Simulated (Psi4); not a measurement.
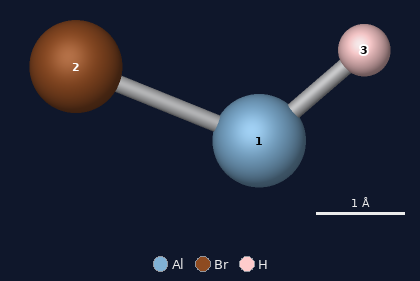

**Figure 1.** The starting structure (ball-and-stick view, seen at a tilt; atoms are numbered from 1 in the order of the input). Sticks mark near contacts.

Molecular dynamics of AlHBr (part 1 of 2)

The run: molecular dynamics of AlHBr, multiplicity 2. Method and program: M06-2X/def2-TZVP, UKS (Psi4 1.11).

The geometry comes from this level: PBE0-D4/def2-TZVP.

### The program's output
```
gradient() will perform analytic gradient computation.

   => Loading Basis Set <=

    Name: DEF2-TZVP
    Role: ORBITAL
    Keyword: BASIS

         ---------------------------------------------------------
                                   SCF
                              UKS Reference
                        1 Threads,   1525 MiB Core
         ---------------------------------------------------------

  ==> Geometry <==

    Molecular point group: c1
    Full point group: C1

    Geometry (in Angstrom), charge = 0, multiplicity = 2:

       Center              X                  Y                   Z               Mass
    ------------   -----------------  -----------------  -----------------  -----------------
         AL          -1.348309093332    -0.514677038010    -0.720055811461    26.981538530000
         BR           0.493093163920     0.168465579774     0.264840664322    78.918337600000
         H           -2.514959388167     0.587160284839    -1.461137885402     1.007825032230

  Running in c1 symmetry.

  Rotational constants: A =      8.26562  B =      0.16212  C =      0.15900 [cm^-1]
  Rotational constants: A = 247797.07694  B =   4860.12066  C =   4766.63125 [MHz]
  Nuclear repulsion =  118.779407816838614

  Charge       = 0
  Multiplicity = 2
  Electrons    = 49
  Nalpha       = 25
  Nbeta        = 24

  ==> Algorithm <==

  SCF Algorithm Type is DF.
  DIIS enabled.
  MOM disabled.
  Fractional occupation disabled.
  Guess Type is SAD.
  Energy threshold   = 1.00e-08
  Density threshold  = 1.00e-08
  Integral threshold = 1.00e-12

  ==> Primary Basis <==

  Basis Set: DEF2-TZVP
    Blend: DEF2-TZVP
    Number of shells: 33
    Number of basis functions: 91
    Number of Cartesian functions: 103
    Spherical Harmonics?: true
    Max angular momentum: 3

  ==> DFT Potential <==

   => LibXC <=

    Version 7.1.2

   => Composite Functional: M06-2X <=

    Deriv               =              1
    GGA                 =           TRUE
    Meta                =           TRUE

    Exchange Hybrid     =           TRUE
    MP2 Hybrid          =          FALSE

   => Exchange Functionals <=

    1.0000   XC_HYB_MGGA_X_M06_2X

   => Exact (HF) Exchange <=

    0.5400               HF

   => Correlation Functionals <=

    1.0000   XC_MGGA_C_M06_2X

   => LibXC Density Thresholds  <==

    XC_MGGA_C_M06_2X:  1.00E-12
    XC_HYB_MGGA_X_M06_2X:  1.00E-15

   => Molecular Quadrature <=

    Radial Scheme          =       TREUTLER
    Pruning Scheme         =           NONE
    Nuclear Scheme         =       TREUTLER

    Blocking Scheme        =         OCTREE
    BS radius alpha        =              1
    Pruning alpha          =              1
    Radial Points          =             75
    Spherical Points       =            302
    Total Points           =          64745
    Total Blocks           =            568
    Max Points             =            256
    Max Functions          =             90
    Weights Tolerance      =       1.00E-15

   => Loading Basis Set <=

    Name: (DEF2-TZVP AUX)
    Role: JKFIT
    Keyword: DF_BASIS_SCF

  ==> Integral Setup <==

  DFHelper Memory: AOs need 0.028 GiB; user supplied 0.792 GiB.
  SCF_SUBTYPE=INCORE selected. In-core MEM_DF algorithm will be used.
  Using in-core AOs.

  ==> MemDFJK: Density-Fitted J/K Matrices <==

    J tasked:                   Yes
    K tasked:                   Yes
    wK tasked:                   No
    Memory [MiB]:               810
    Algorithm:                 Core
    Schwarz Cutoff:           1E-12
    Mask sparsity (%):       1.8355
    Fitting Condition:        1E-10

   => Auxiliary Basis Set <=

  Basis Set: (DEF2-TZVP AUX)
    Blend: DEF2-UNIVERSAL-JKFIT
    Number of shells: 104
    Number of basis functions: 412
    Number of Cartesian functions: 546
    Spherical Harmonics?: true
    Max angular momentum: 5

  Cached 100.0% of DFT collocation blocks in 0.326 [GiB].

  Minimum eigenvalue in the overlap matrix is 8.4538210174E-03.
  Reciprocal condition number of the overlap matrix is 2.1162159638E-03.
    Using symmetric orthogonalization.

  ==> Pre-Iterations <==

  SCF Guess: Superposition of Atomic Densities via on-the-fly atomic UHF (no occupation information).

   -------------------------
    Irrep   Nso     Nmo
   -------------------------
     A         91      91
   -------------------------
    Total      91      91
   -------------------------

  ==> Iterations <==

                           Total Energy        Delta E     RMS |[F,P]|

   @DF-UKS iter SAD: -2815.32349384184863   -2.81532e+03   0.00000e+00
   @DF-UKS iter   1: -2816.91260796012648   -1.58911e+00   1.56972e-02 DIIS/ADIIS
   @DF-UKS iter   2: -2816.98666499050933   -7.40570e-02   1.29510e-02 DIIS/ADIIS
   @DF-UKS iter   3: -2817.21419977315827   -2.27535e-01   7.86489e-04 DIIS/ADIIS
   @DF-UKS iter   4: -2817.21690628263423   -2.70651e-03   2.57642e-04 DIIS/ADIIS
   @DF-UKS iter   5: -2817.21724051139427   -3.34229e-04   4.23729e-05 DIIS
   @DF-UKS iter   6: -2817.21725639005444   -1.58787e-05   1.57692e-05 DIIS
   @DF-UKS iter   7: -2817.21726052176518   -4.13171e-06   4.77563e-06 DIIS
   @DF-UKS iter   8: -2817.21726107646646   -5.54701e-07   1.73976e-06 DIIS
   @DF-UKS iter   9: -2817.21726115035972   -7.38933e-08   6.41303e-07 DIIS
   @DF-UKS iter  10: -2817.21726115922911   -8.86939e-09   1.88871e-07 DIIS
   @DF-UKS iter  11: -2817.21726116006130   -8.32188e-10   6.38672e-08 DIIS
   @DF-UKS iter  12: -2817.21726116011723   -5.59339e-11   1.56385e-08 DIIS
   @DF-UKS iter  13: -2817.21726116012042   -3.18323e-12   2.60722e-09 DIIS
  Energy and wave function converged.

  ==> Post-Iterations <==

   Electrons on quadrature grid:
      Nalpha   =   24.9999992559 ; deviation = -7.441e-07
      Nbeta    =   23.9999995632 ; deviation = -4.368e-07
      Ntotal   =   48.9999988192 ; deviation = -1.181e-06

   @Spin Contamination Metric:   5.099326147E-03
   @S^2 Expected:                7.500000000E-01
   @S^2 Observed:                7.550993261E-01
   @S   Expected:                5.000000000E-01
   @S   Observed:                5.000000000E-01

    Orbital Energies [Eh]
    ---------------------

    Alpha Occupied:

       1A   -485.367051     2A    -63.355369     3A    -57.172235
       4A    -57.171453     5A    -57.171314     6A    -56.894877
       7A     -9.022160     8A     -6.842394     9A     -6.839483
      10A     -6.838891    11A     -4.422739    12A     -2.925841
      13A     -2.925147    14A     -2.921631    15A     -2.875939
      16A     -2.875074    17A     -2.874387    18A     -2.872080
      19A     -2.872047    20A     -0.861663    21A     -0.480651
      22A     -0.394956    23A     -0.376386    24A     -0.372528
      25A     -0.245256

    Alpha Virtual:

      26A     -0.046253    27A      0.034760    28A      0.070835
      29A      0.131821    30A      0.155053    31A      0.168820
      32A      0.181941    33A      0.188452    34A      0.200345
      35A      0.219395    36A      0.229101    37A      0.264449
      38A      0.307974    39A      0.320642    40A      0.355794
      41A      0.379771    42A      0.389406    43A      0.461934
      44A      0.495833    45A      0.498468    46A      0.507158
      47A      0.705294    48A      0.723210    49A      0.725403
      50A      0.730775    51A      0.736998    52A      0.756704
      53A      0.785482    54A      0.814328    55A      0.859126
      56A      0.907034    57A      0.924498    58A      0.932986
      59A      1.018555    60A      1.394310    61A      1.396304
      62A      1.430028    63A      1.435633    64A      1.527179
      65A      1.565636    66A      1.568825    67A      1.606446
      68A      1.622496    69A      1.647334    70A      1.658400
      71A      1.666589    72A      1.700972    73A      1.712123
      74A      1.781916    75A      1.820126    76A      1.954911
      77A      1.993358    78A      2.041693    79A      2.137685
      80A      2.228600    81A      2.580318    82A      4.056617
      83A      4.061351    84A      4.127498    85A      4.133648
      86A      4.217938    87A      7.093850    88A      7.539782
      89A      9.209429    90A      9.239545    91A      9.406662

    Beta Occupied:

       1A   -485.366659     2A    -63.355147     3A    -57.171686
       4A    -57.171415     5A    -57.170998     6A    -56.891026
       7A     -9.021602     8A     -6.841247     9A     -6.839418
      10A     -6.838241    11A     -4.418474    12A     -2.923733
      13A     -2.920977    14A     -2.917741    15A     -2.875377
      16A     -2.874684    17A     -2.873751    18A     -2.871869
      19A     -2.871799    20A     -0.856602    21A     -0.460640
      22A     -0.377178    23A     -0.374568    24A     -0.358527

    Beta Virtual:

      25A     -0.097127    26A     -0.043742    27A      0.024251
      28A      0.056647    29A      0.109793    30A      0.120263
      31A      0.135739    32A      0.169641    33A      0.176183
      34A      0.188408    35A      0.213111    36A      0.220124
      37A      0.255121    38A      0.302195    39A      0.310369
      40A      0.350624    41A      0.371121    42A      0.375277
      43A      0.458595    44A      0.473625    45A      0.483992
      46A      0.499306    47A      0.682163    48A      0.686520
      49A      0.702996    50A      0.709298    51A      0.738301
      52A      0.741680    53A      0.780749    54A      0.803094
      55A      0.859324    56A      0.882822    57A      0.911833
      58A      0.916849    59A      1.014863    60A      1.394385
      61A      1.396376    62A      1.427873    63A      1.433202
      64A      1.525746    65A      1.567224    66A      1.569752
      67A      1.610855    68A      1.623887    69A      1.650859
      70A      1.664210    71A      1.666514    72A      1.705430
      73A      1.718276    74A      1.786819    75A      1.828568
      76A      1.977928    77A      1.999174    78A      2.047311
      79A      2.139336    80A      2.287404    81A      2.626492
      82A      4.059557    83A      4.064010    84A      4.129897
      85A      4.138668    86A      4.220899    87A      7.098610
      88A      7.538985    89A      9.222546    90A      9.264831
      91A      9.415856

    Final Occupation by Irrep:
              A
    DOCC [    24 ]
    SOCC [     1 ]
    NA   [    25 ]
    NB   [    24 ]

  @DF-UKS Final Energy: -2817.21726116012042

   => Energetics <=

    Nuclear Repulsion Energy =            118.7794078168386136
    One-Electron Energy =               -4157.3132126035243346
    Two-Electron Energy =                1273.3347753176797141
    DFT Exchange-Correlation Energy =     -52.0182316911145719
    Empirical Dispersion Energy =           0.0000000000000000
    VV10 Nonlocal Energy =                  0.0000000000000000
    Total Energy =                      -2817.2172611601204153

  UHF NO Occupations:
  HONO-2 :   23  A 1.9997214
  HONO-1 :   24  A 1.9979493
  HONO-0 :   25  A 1.0000000
  LUNO+0 :   26  A 0.0020507
  LUNO+1 :   27  A 0.0002786
  LUNO+2 :   28  A 0.0001999
  LUNO+3 :   29  A 0.0000136

Computation Completed

Properties will be evaluated at   0.000000,   0.000000,   0.000000 [a0]

Properties computed using the SCF density matrix

 Multipole Moments:

 ------------------------------------------------------------------------------------
     Multipole            Electronic (a.u.)      Nuclear  (a.u.)        Total (a.u.)
 ------------------------------------------------------------------------------------
```

Run time: the Psi4 run behind this (3 atoms in its input) took 3.3 min on one thread of Intel Xeon Platinum 8259CL (Skylake/Cascade Lake). The host was shared with other jobs, which can slow a run.
